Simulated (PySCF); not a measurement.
```xyz
5
charge 0, multiplicity 1
Ge   -0.4527   -0.2028   -1.3054
F     0.3016   -1.3222   -0.2048
H     0.4510    1.0352   -1.3444
H    -1.8395    0.1002   -0.7259
H    -0.5262   -0.9187   -2.6595
```

What structure does this define?

Formula FGeH₃. The point group is C3v. Coordination: 1 Ge tetrahedral.

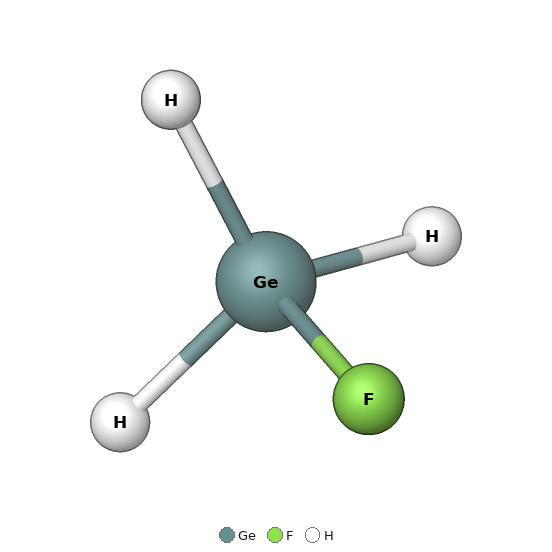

Figure made from data computed with PySCF.

The CCSD(T)/def2-TZVPP run behind this (5 atoms in its input) needed 48 s on 4 threads of Arm Neoverse V1. The host was shared with other jobs.
